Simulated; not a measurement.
Run report: YbGe$_{2}$Ru$_{2}$, single-point calculation

YbGe$_{2}$Ru$_{2}$ (I4/mmm, 5 atoms in the cell), computed with DFT r2SCAN, scalar-relativistic, plane waves, PAW, no spin polarisation.

Figures and captions count atoms from 1; the log counts them from 0 in places.

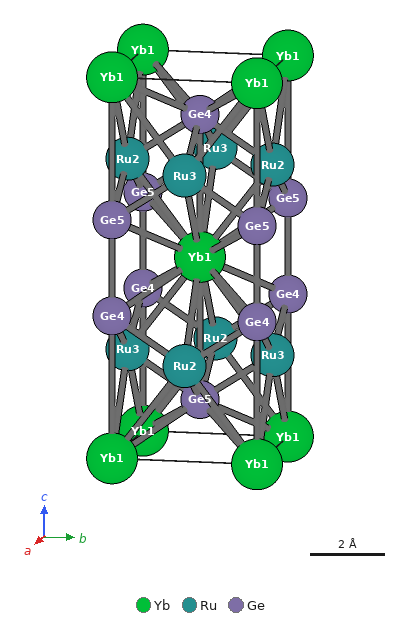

Figure 1. The structure as given in the input (ball-and-stick view of the cell 2 times as large as that of the calculation, set on its symmetry axes, seen slightly off an axis; atoms are numbered from 1 in the order of the input). An atom can appear more than once, as a periodic image.

The input
```yaml
crystal:
  lattice:
    - [-2.0191514463, 2.0191514463, 5.2877777973]
    - [2.0191514463, -2.0191514463, 5.2877777973]
    - [2.0191514463, 2.0191514463, -5.2877777973]
  atoms:
    - { symbol: Yb, position: [0.0, 0.0, 0.0] }
    - { symbol: Ru, position: [0.75, 0.25, 0.5] }
    - { symbol: Ru, position: [0.25, 0.75, 0.5] }
    - { symbol: Ge, position: [0.374, 0.374, 0.0] }
    - { symbol: Ge, position: [0.626, 0.626, 0.0] }
basis:
  ecutwfc: 500
  ecutrho_ratio: 4
kpoints:
  mp_grid: { grid: [10, 10, 10] }
hamiltonian:
  xc: r2scan
scf:
  occupations: { method: gaussian, width: 0.05 }
output:
  forces: true
  stress: true
  eigenvalues: true
```

Hardware: 8 threads of Arm Neoverse V1, 24 GiB of memory available, shared host.

Command:
```bash
dft run input.yaml --threads 8 --pin off --max-ram 15360MiB --backend cpu --events-out ev --progress --plain --runs-dir out
```

Log
```
basis.fft_grid_basis auto: the FFT boxes are laid along the combinations [[1, 0, 1], [0, 1, 1], [0, 0, 1]] of the cell's own vectors, 4.038, 4.038 and 6.010 Å long. The dense box has 30×30×45 points. Along the cell's own vectors, as sized, it would have 45×45×45, 2.25 times as many. Of the 16 symmetry operations that the crystal satisfies within crystal.symmetry.tolerance (time reversal apart; of a slab, those that keep its plane) the dense box along the cell's own vectors carries 16, and the one as laid loses 12 of those. basis.fft_grid_basis: typed keeps the cell's own vectors: state it where this run's energies or levels are differenced outside the engine with another run's, or held beside a run that keeps those vectors.
Engine: dft, aarch64-unknown-linux-gnu
Pseudopotentials: kind: paw
Pseudopotential: Yb, paw, valence charge 24, recommended cutoff 500 eV (meta_gga), Yb.paw
Pseudopotential: Ru, paw, valence charge 16, recommended cutoff 500 eV (meta_gga), Ru.paw
Pseudopotential: Ge, paw, valence charge 14, recommended cutoff 500 eV (meta_gga), Ge.paw
Functional definition: r2SCAN
  parameter k0 = 0.174
  parameter k1 = 0.065
  parameter a1 = 4.9479
  exchange = r2scan_x(k0 = k0, k1 = k1, a1 = a1)
  correlation = r2scan_c
Crystal: 5 atoms, lattice volume = 86.232 Å³
Basis set: ecut = 500 eV, 2163 PW (Γ), FFT grids on a1+a3, a2+a3, a3, exchange–correlation on 120×120×180 points (64 copies of the dense FFT grid, shifted against one another)
Bands: 51, of which v1, the nominal top of the filled ones, is band 42 counted from 1 (41 counted from 0)
Symmetry: 16 space group operations
Space group: I4/mmm (ITA 139), of the structure as read, at distance tolerance 4.4e-5 Å
k-points: 102 of 1000
Non-local potential: Yb, projectors of the file, l = 0: 3, l = 1: 2, l = 2: 2, l = 3: 3
Non-local potential: Ru, projectors of the file, l = 0: 3, l = 1: 2, l = 2: 2, l = 3: 1
Non-local potential: Ge, projectors of the file, l = 0: 2, l = 1: 2, l = 2: 3, l = 3: 1
PAW form: soft (Blöchl's): semilocal exchange-correlation on the pseudo side does not see the compensation charge
PAW frozen core: Yb, regenerated for the run's functional (the file was generated under x = pbe(κ = 0.804, μ = 0.2195149727645171), c = pbe(β = 0.06672455060314922))
PAW frozen core: Ru, regenerated for the run's functional (the file was generated under x = pbe(κ = 0.804, μ = 0.2195149727645171), c = pbe(β = 0.06672455060314922))
PAW frozen core: Ge, regenerated for the run's functional (the file was generated under x = pbe(κ = 0.804, μ = 0.2195149727645171), c = pbe(β = 0.06672455060314922))
PAW one-centre angular grid: Yb, 2702 points (default); XC on 160 Gauss nodes
PAW one-centre angular grid: Ru, 590 points (default); XC on 160 Gauss nodes
PAW one-centre angular grid: Ge, 590 points (default); XC on 160 Gauss nodes
Initial density: superposition of atomic densities (neutral atoms: chi_scale 0, normalization atom), corrected by the library's trained network
Initial wavefunctions: pseudopotential atomic-orbital guess
Functional: x = r2scan, c = r2scan; τ floored in thin density (d = 2e-4 eV/Å³)
SCF iter   1: F=—  HF=-34195.981783 eV  |F-HF|=—  |Δ(HF+E_count)|=         —  Δρ=3.42e-2  dr2=9.72e-1  dr2_τ=3.34e-2  ethr=1.77e-3  ⟨swp⟩=6.1  Hψ=21025  notcnv=0  defer=1
preconditioner: auto → Kerker (q_TF=auto, 2.716 Å⁻¹)  [metal: Δε(μ)=0.010 eV  Ē_g=15.263 eV  σ=0.050 eV  W_gap=0.11  n_scr=32 (ndim 8)  ℏωp=32.5 eV  f_vac=0.000  D(μ)=5.01/eV (n_scr^D=44)]
SCF iter   2: F=—  HF=-34200.397564 eV  |F-HF|=—  |Δ(HF+E_count)|=    4.42e0  Δρ=4.21e-1  dr2=1.63e2  dr2_τ=5.94e-1  ethr=1.16e-3  ⟨swp⟩=5.0  Hψ=12469  notcnv=0  defer=409  recentre
SCF iter   3: F=—  HF=-34195.981491 eV  |F-HF|=—  |Δ(HF+E_count)|=    4.42e0  Δρ=2.91e-2  dr2=6.82e-1  dr2_τ=8.62e-3  ethr=1.16e-3  ⟨swp⟩=4.0  Hψ=13400  notcnv=0  defer=189
SCF iter   4: F=—  HF=-34195.923405 eV  |F-HF|=—  |Δ(HF+E_count)|=   5.81e-2  Δρ=1.71e-2  dr2=2.31e-1  dr2_τ=2.19e-3  ethr=8.12e-4  ⟨swp⟩=2.0  Hψ=7004  notcnv=0  defer=236
SCF iter   5: F=—  HF=-34195.906676 eV  |F-HF|=—  |Δ(HF+E_count)|=   1.67e-2  Δρ=5.07e-3  dr2=3.73e-2  dr2_τ=1.37e-3  ethr=2.75e-4  ⟨swp⟩=3.0  Hψ=7800  notcnv=0  defer=372
SCF iter   6: F=—  HF=-34195.919300 eV  |F-HF|=—  |Δ(HF+E_count)|=   1.26e-2  Δρ=2.19e-2  dr2=4.72e-1  dr2_τ=1.55e-3  ethr=4.44e-5  ⟨swp⟩=2.1  Hψ=8529  notcnv=0  defer=385  recentre
SCF iter   7: F=—  HF=-34195.910928 eV  |F-HF|=—  |Δ(HF+E_count)|=   8.37e-3  Δρ=1.30e-2  dr2=1.60e-1  dr2_τ=5.49e-4  ethr=4.44e-5  ⟨swp⟩=1.5  Hψ=4991  notcnv=0  defer=386
SCF iter   8: F=—  HF=-34195.912060 eV  |F-HF|=—  |Δ(HF+E_count)|=   1.13e-3  Δρ=1.37e-2  dr2=1.75e-1  dr2_τ=4.99e-4  ethr=4.44e-5  ⟨swp⟩=1.0  Hψ=4820  notcnv=0  defer=386
SCF iter   9: F=—  HF=-34195.906504 eV  |F-HF|=—  |Δ(HF+E_count)|=   5.56e-3  Δρ=1.43e-3  dr2=2.10e-3  dr2_τ=1.81e-5  ethr=4.44e-5  ⟨swp⟩=2.2  Hψ=5780  notcnv=0  defer=386
SCF iter  10: F=—  HF=-34195.906448 eV  |F-HF|=—  |Δ(HF+E_count)|=   5.60e-5  Δρ=1.24e-3  dr2=1.63e-3  dr2_τ=6.34e-6  ethr=2.50e-6  ⟨swp⟩=2.0  Hψ=7756  notcnv=0  defer=386
SCF iter  11: F=—  HF=-34195.906399 eV  |F-HF|=—  |Δ(HF+E_count)|=   4.91e-5  Δρ=3.70e-4  dr2=1.44e-4  dr2_τ=3.28e-7  ethr=1.94e-6  ⟨swp⟩=1.1  Hψ=4822  notcnv=0  defer=386
SCF iter  12: F=—  HF=-34195.906392 eV  |F-HF|=—  |Δ(HF+E_count)|=   7.34e-6  Δρ=5.22e-5  dr2=2.86e-6  dr2_τ=6.58e-8  ethr=1.71e-7  ⟨swp⟩=1.5  Hψ=5652  notcnv=0  defer=386
SCF iter  13: F=—  HF=-34195.906394 eV  |F-HF|=—  |Δ(HF+E_count)|=   2.08e-6  Δρ=2.63e-5  dr2=6.51e-7  dr2_τ=2.59e-8  ethr=3.40e-9  ⟨swp⟩=2.0  Hψ=8667  notcnv=0  defer=386
SCF iter  14: F=—  HF=-34195.906394 eV  |F-HF|=—  |Δ(HF+E_count)|=   1.38e-7  Δρ=1.57e-5  dr2=3.47e-7  dr2_τ=1.41e-8  ethr=7.75e-10  ⟨swp⟩=2.2  Hψ=7909  notcnv=0  defer=386
SCF iter  15: F=-34195.906394 eV  HF=-34195.906394 eV  |F-HF|=2.62e-8  |Δ(HF+E_count)|=  8.59e-10  Δρ=5.14e-6  dr2=4.04e-8  dr2_τ=5.18e-10  ethr=1.19e-10  ⟨swp⟩=10.3  Hψ=28316  notcnv=0
SCF 1 converged in 15 iterations: F = -34195.906394 eV  dr2 = 4.04e-8
  greatest PAW one-centre occupation: 0.998 electrons in one spin orbital (limit 2), on the Ge atom at site 4 (counted from 0), in its partial waves of l = 2
```

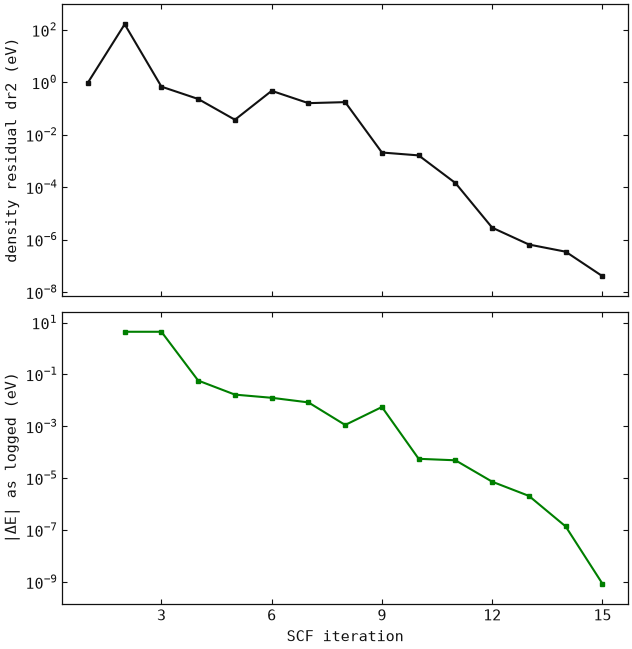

Figure 2. Convergence of the self-consistent field: density residual dr2 and size of the energy change against the SCF iteration. The residual falls unevenly and jumps up by a factor of two or more 2 times on the way down.

```
SCF converged after 15 iterations
Free energy (F): -34195.906394 eV
Harris-Foulkes:  -34195.906394 eV  (|F-HF|=2.62e-8)
Internal energy: -34195.900781 eV  (E = F + TS)
E sigma→0 (E₀):  -34195.903587 eV
Entropy (-TS):   -0.005614 eV (-1.123 meV/atom)
Fermi energy:    16.409829 eV
--- Per-component energies (eV) ---
  E_band       = -287.314793
  E_kinetic    = 1620.217343
  E_local      = -12583.974626  (includes V_loc(G=0)·N_el)
  E_nonlocal   = 2069.449768
  E_hartree    = 5219.992249
  E_xc         = -673.131438
  E_vxc        = -907.296968  (∫ρ·V_xc dr)
  E_paw        = -18388.466513  (= ΣΔE_a)
  E_vpaw       = -985.809756  (= ΣTr[D̂ρ^β])
  E_aug_tail   = 0.000195  (compensation charges beyond the density's cutoff)
  E_vtau       = 60.107730  (kinetic-family band-sum trace: ∫τ·v_τ [+ j·A + Jᵃ·Aᵃ] dr)
  E_ewald      = -11458.043523
  E_core_change = -1.944236  (= ΣΔE_core)
  E_smearing   = -0.005614  (= −TS)
  E_closure    = -0.000000  (closes the sum)
  Σ components = -34195.906394   (vs F -34195.906394, Δ=0.00e0)
--- Forces (eV/Å), atoms counted from 1 ---
  atom   1  Yb    -0.00000000     0.00000000     0.00000000
  atom   2  Ru    -0.00000000     0.00000000     0.00000000
  atom   3  Ru    -0.00000000    -0.00000000     0.00000000
  atom   4  Ge     0.00000000     0.00000000     0.35137087
  atom   5  Ge     0.00000000     0.00000000    -0.35137087
  max |Σ_I F_I| component: 6.07e-18 eV/Å
--- Stress (GPa, compression-positive) ---
        7.770266      -0.000000       0.000000
       -0.000000       7.770266       0.000000
        0.000000       0.000000      -2.299590
  P = ⅓ Tr σ = 4.4136 GPa (44.136 kbar)
--- Band table (eV; the first three rows and the last of 102) ---
  k-point 0: bands = ["-57.8038", "-57.7407", "-36.5391", "-27.2367", "-27.2367", "-27.0684", "-26.9901", "-26.9246", "-26.9246", "-8.3531", "-8.3531", "-8.3219", "-8.2579", "-8.2235", "-8.2235", "-8.2223", "-8.2165", "-8.2074", "-8.1927", "-8.1829", "-8.1829", "-8.0956", "4.8920", "7.8493", "10.4510", "12.2203", "12.2203", "12.6680", "13.1579", "14.8682", "14.8682", "15.3302", "15.6278", "16.0560", "16.0812", "16.0812", "16.0853", "16.1526", "16.1526", "16.3355", "16.8144", "16.8144", "16.8517", "17.3401", "18.4189", "20.1577", "20.1577", "20.2289", "21.2246", "22.3087", "23.9415"]
  k-point 1: bands = ["-57.8008", "-57.7437", "-36.5388", "-27.2411", "-27.2044", "-27.0644", "-26.9937", "-26.9594", "-26.9215", "-8.3603", "-8.3511", "-8.3209", "-8.2570", "-8.2417", "-8.2256", "-8.2207", "-8.2199", "-8.2188", "-8.1930", "-8.1807", "-8.1612", "-8.0994", "5.0663", "7.8938", "10.6636", "11.9200", "12.3402", "12.8575", "13.1528", "14.4210", "14.9431", "15.4182", "15.5524", "16.0622", "16.0831", "16.1066", "16.1167", "16.1305", "16.1908", "16.2239", "16.4960", "16.6206", "16.6991", "17.2196", "18.5835", "18.9542", "20.6227", "20.6247", "21.8571", "22.9705", "23.2906"]
  k-point 2: bands = ["-57.7928", "-57.7515", "-36.5379", "-27.2526", "-27.1193", "-27.0540", "-27.0499", "-27.0028", "-26.9134", "-8.3788", "-8.3545", "-8.3155", "-8.2805", "-8.2601", "-8.2296", "-8.2215", "-8.2181", "-8.2159", "-8.1908", "-8.1784", "-8.1468", "-8.1012", "5.5180", "8.0067", "11.0881", "11.5256", "12.6655", "13.2234", "13.2707", "13.4529", "15.0503", "15.2470", "15.2694", "15.9421", "15.9431", "16.0315", "16.1025", "16.1137", "16.1278", "16.2295", "16.2581", "16.2685", "16.4520", "17.0101", "18.1328", "18.8368", "21.1612", "21.6139", "22.2137", "22.2972", "23.5142"]
  k-point 101: bands = ["-57.8038", "-57.7407", "-36.5392", "-27.2367", "-27.2367", "-27.0680", "-26.9901", "-26.9246", "-26.9246", "-8.3533", "-8.3533", "-8.3204", "-8.2480", "-8.2295", "-8.2284", "-8.2284", "-8.2096", "-8.2008", "-8.1994", "-8.1769", "-8.1769", "-8.1172", "5.8803", "6.3951", "10.6307", "12.2940", "12.2940", "12.6802", "12.9557", "14.3620", "14.3620", "14.6315", "16.0559", "16.0559", "16.0695", "16.0833", "16.1033", "16.1655", "16.1655", "16.8588", "17.1824", "17.2169", "17.2169", "18.4189", "19.3658", "20.2870", "20.9773", "21.2123", "21.5170", "21.5170", "23.5416"]
```

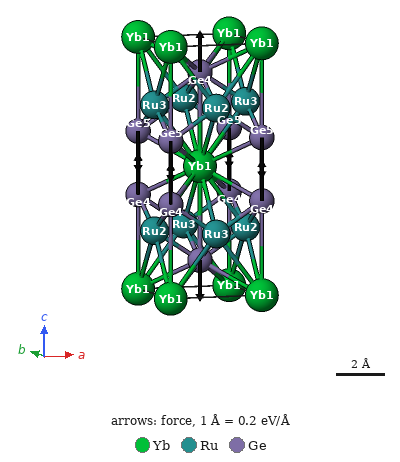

Figure 3. Forces on the atoms as black arrows (ball-and-stick view of the cell 2 times as large as that of the calculation, set on its symmetry axes, seen slightly off an axis; atoms are numbered from 1 in the order of the input). The largest act on Ge4, Ge5 (0.35 eV/Å). The geometry is not a stationary point of this energy.

Results in brief

| quantity | value |
| --- | --- |
| outcome | converged |
| space group (tolerance 0.01 Å) | I4/mmm (139) |
| electrons treated | 84 |
| free energy | −34195.9064 eV |
| Fermi energy | 16.410 eV |
| gap on the k-point mesh | none (metallic) |
| pressure | 4.41 GPa |
| largest force (length of the vector) | 0.351 eV/Å |
| wall time | 13 s (CPU time 98 s) |
| peak memory | 1 GiB |
